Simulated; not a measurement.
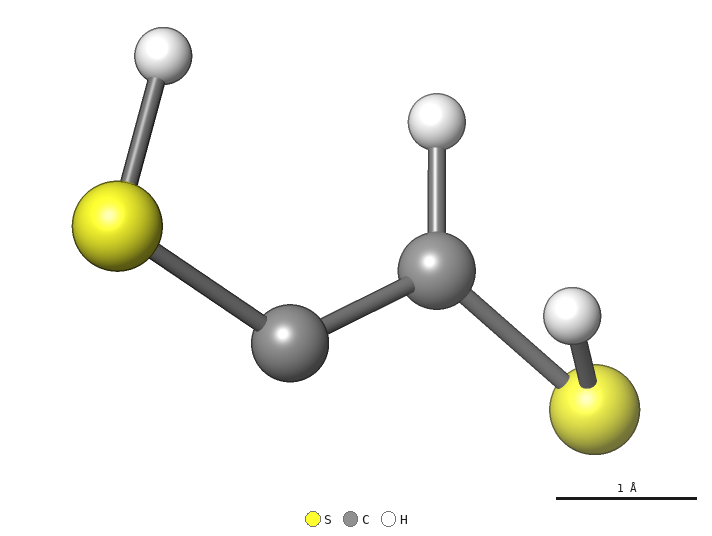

The structure as it stands in the input.

The calculation was set up as follows.

```yaml
crystal:
  periodic: [false, false, false]
  atoms:
    - {symbol: S, position_ang: [0.049650, -2.006385, 1.275292]}
    - {symbol: C, position_ang: [-0.230517, -0.857574, 0.174999]}
    - {symbol: C, position_ang: [0.393121, 0.424685, 0.318451]}
    - {symbol: S, position_ang: [0.236087, 1.717522, -0.682287]}
    - {symbol: H, position_ang: [-0.883908, -1.017722, -0.683984]}
    - {symbol: H, position_ang: [0.412753, -1.689021, 0.311006]}
    - {symbol: H, position_ang: [-0.610356, 1.156790, -1.578855]}
basis:
  gaussian: {orbitals: def2-SVP}
total_charge: 1
hamiltonian: {xc: pbe, dispersion: d4}
relax: {f_tol: 0.03, max_steps: 250}
```

Command:

```sh
dft run in.yaml --threads 2 --pin off --events-out ev --progress --plain --max-ram 4352MiB
```

Output (its end):

```
900 factors; their error is unknown
mean field -23763.64833837 eV, -873.2979688556 hartree, gradient 1.0e-5 eV, S^2 0.000000; 1 other end points of the search recorded, 0 dependent functions left out
the calculation of the forces begins
reference -23763.64836476 eV, -873.2979698255 hartree; 23, 23 occupied and 56, 56 virtual orbitals, 900 factors
Total energy: -23763.78898350 eV, -873.3031374691 hartree
Atom 0 at     0.121163    -1.585439     1.492122 Å, force    -0.005280    -0.001234    -0.006401 eV/Å
Atom 1 at     0.048439    -0.879943    -0.091969 Å, force     0.014027    -0.006703    -0.008960 eV/Å
Atom 2 at    -0.030921     0.395201    -0.433142 Å, force    -0.000471     0.006248     0.000836 eV/Å
Atom 3 at     0.181954     1.911444    -0.897040 Å, force     0.017924    -0.003220     0.004653 eV/Å
Atom 4 at     0.047007    -1.568058    -0.967250 Å, force    -0.007218    -0.002719     0.007608 eV/Å
Atom 5 at     0.138216    -2.872442     1.039706 Å, force     0.000918     0.001987     0.004352 eV/Å
Atom 6 at    -1.139028     2.327531    -1.007805 Å, force    -0.019899     0.005641    -0.002087 eV/Å
Dipole moment:    -0.201220     0.098923    -0.443193 e Å
```

Run time: the calculation behind this (7 atoms in its input) took 22 s on 2 threads of Arm Neoverse V2. The host was shared with other jobs. The program was a development build.
